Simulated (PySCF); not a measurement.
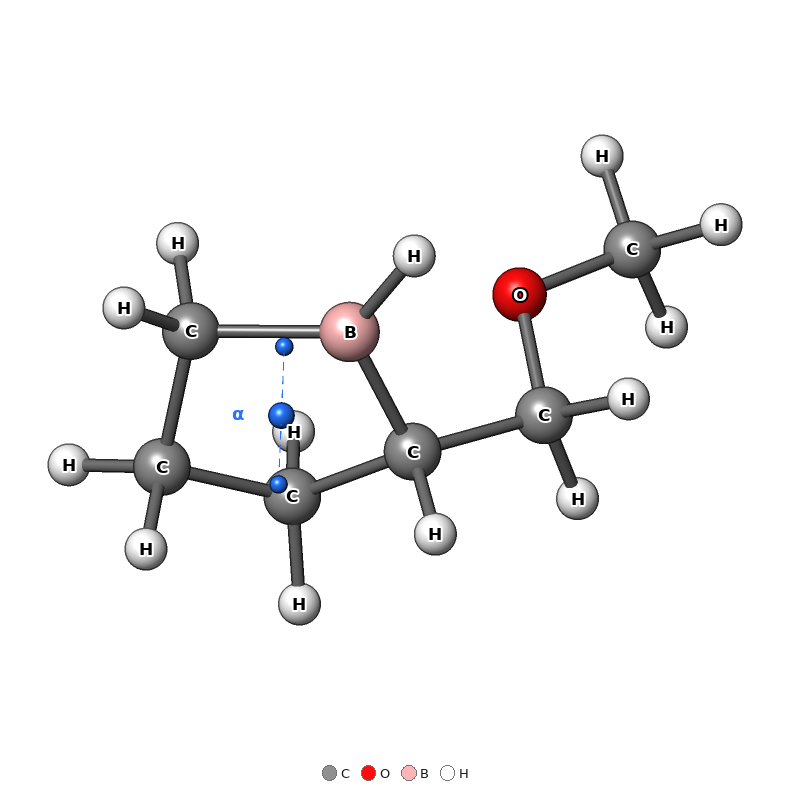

The small points mark where nucleus-independent chemical shifts (NICS) were computed: at the centre of each lettered ring and 1 Å above and below it. The computed structure is the end point of a PBE0-D3(BJ)/def2-SVP optimisation. No frequency run is at hand to confirm it as a minimum. Method: GIAO KT2/pcSseg-1 NMR shielding, non-relativistic, gas phase (PySCF 2.14.0).

Give NICS(0), NICS(1) and the out-of-plane component NICS(1)zz for each ring (means of the two sides).

```json
{"ring": "α", "members": "C4B", "NICS(0)": "−0.1", "NICS(1)": "−3.4", "NICS(1)zz": "−3.5"}
```

Values in ppm.

Question: What do the values say about the ring currents?

Answer: Ring α: weak, as in a non-aromatic ring. NICS is one index among several.

The KT2/pcSseg-1 NMR shielding run behind this (21 atoms in its input) took 86 s of wall time on one thread of Arm Neoverse N1, with a peak memory of 0.89 GiB. The host was shared with other jobs.
